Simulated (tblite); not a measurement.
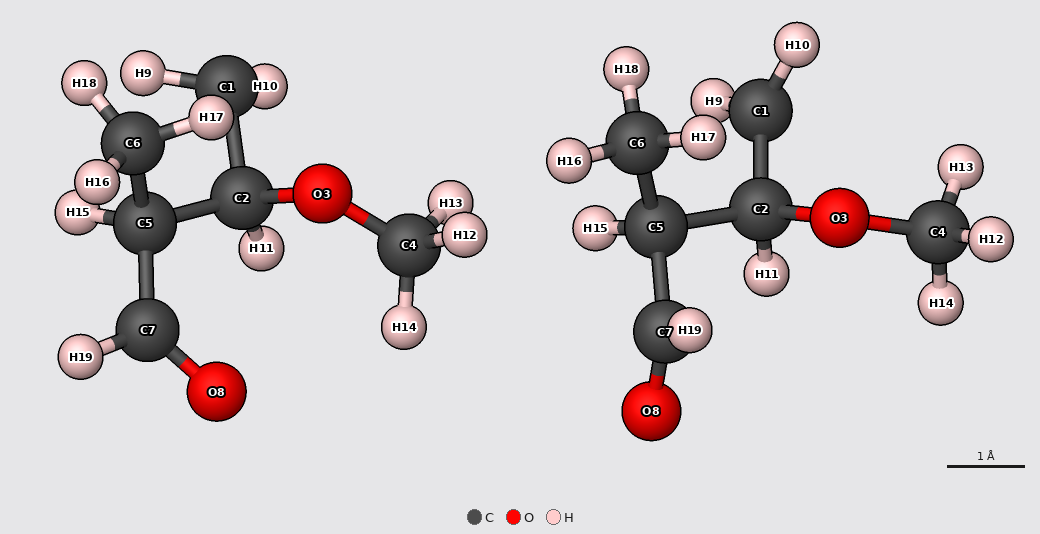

Two geometries of C$_{6}$H$_{11}$O$_{2}$ (multiplicity 2), drawn at one scale. One is the start of a relaxation, the other its converged end. The picture is a ball-and-stick view, seen at a tilt.

Computed with tblite 0.8.0, GFN2-xTB geometry optimisation, gas phase. 

Which one is relaxed?

The right one is the relaxed one. After 185 geometry steps the energy has fallen by 29.8 kcal/mol. H10 moves most after the best rigid fit: 1.41 Å. Largest moves by element: H 1.41 Å, O 1.16 Å, C 0.39 Å. Some distances before and after: C1–C2 1.557 → 1.463 Å, C2–C5 1.492 → 1.582 Å, C4–H12 1.144 → 1.088 Å, C5–H15 1.148 → 1.093 Å. Bond angles that change, for instance: C2–C1–H10 105.6° → 120.0°, C2–C1–H9 107.7° → 119.8°, C5–C2–H11 115.5° → 105.4°. Groups turn about C5–C7 by about 85°, C2–O3 by about 40°, C5–C6 by about 30°. The run took 1.3 s on 1 thread of Arm Neoverse V1, on a shared host.
